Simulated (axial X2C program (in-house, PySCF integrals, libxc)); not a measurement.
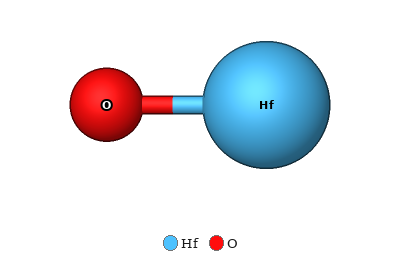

Figure 1. The molecule at the reference distance of 1.683 Å.

## Relativistic diatomic calculation for HfO⁺

System: HfO⁺, single determinant with Ω = 5/2 (not the lowest found). The distance is the PBE0 minimum at charge 1.
Method: expectation values, HF and Kohn-Sham, two-component X2C with atomic mean-field Coulomb and Gaunt terms, Hf dyall-cv3z, O dyall-av3z (cores contracted) (axial X2C program (in-house, PySCF integrals, libxc)).

## Input file
```
{"zs": [72, 8], "q": 1, "bas": ["dyall-cv3z", "dyall-av3z"], "r0": 1.85, "levels": ["PBE0", "HF", "PBE50", "TPSSh", "BHandHLYP"], "nst": 3}
```

The line is the task of a batch: nuclear charges, charge, bases, the levels to run, a first guess of the distance and further settings. This report covers the levels named above. The log is that of the reference distance, started from orbitals converged before.

The run was one of a batch that the task file lists, launched with:
```bash
python <driver script> task.json out
```

## Output
```
two-component X2C + atomic mean field  PBE0
basis functions 239  fitting functions 1197  grid points 5076
iter        total energy     max residual
   1     -15151.412910308     2.58e-05
   2     -15151.412910270     6.66e-05
   3     -15151.412910315     1.03e-05
   4     -15151.412910317     2.28e-06
converged
one-electron -21128.23636734  Coulomb 6129.55026676  exact exchange -78.95189172  xc functional -242.16868085  nuclear repulsion 181.10877807  atomic mean-field constant -12.71501524
```

## Expectation values by level of theory

```csv
quantity,PBE0,HF,PBE50,TPSSh,BHandHLYP
effective field for an electron dipole moment (GV/cm),−3.29,−4.99,−3.73,−3.11,−3.03
field gradient at the first nucleus (a.u.),−3.21,−1.20,−2.43,−3.60,−2.62
field gradient at the second nucleus (a.u.),−0.540,−0.640,−0.566,−0.558,−0.590
"A∥/gI, first nucleus (MHz)",−78.0,−310,−138,−70.9,−95.0
"A∥/gI, second nucleus (MHz)",0.285,−10.9,−1.94,1.55,−1.71
```

Each column comes from one determinant, in a basis with contracted cores. The levels disagree widely: A∥/gI at the first nucleus runs from −310 to −70.9 MHz, A∥/gI at the second nucleus runs from −10.9 to 1.55 MHz and the field gradient at the first nucleus runs from −3.60 to −1.20 a.u. They may not all have settled in the same state, and these values aren't reliable properties of the molecule.

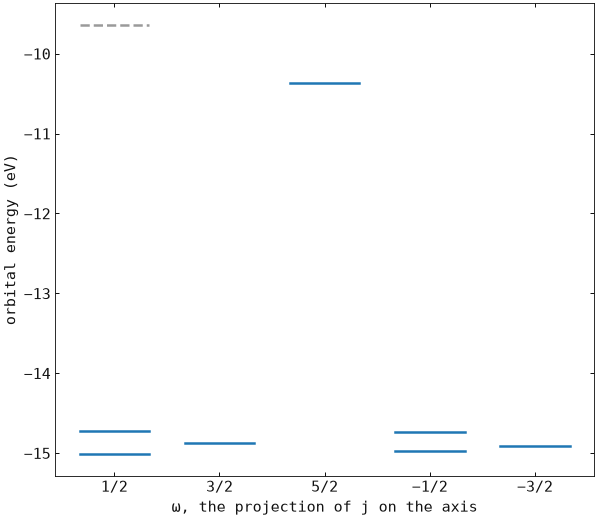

Figure 2. Orbital energies (PBE0) near the frontier at 1.68 Å, filled (solid) and empty (dashed). The highest filled spinor (5/2; 97 % Hf d) lies at −10.37 eV, the lowest empty one (1/2; 62 % Hf s, 13 % Hf d) at −9.64 eV.

## Results in brief

- outcome: converged; the levels of theory disagree widely
- hardware: 1 thread of Arm Neoverse V2, 112 GiB of memory available, shared host
- wall time: 6.4 s
- peak memory: 0.45 GiB
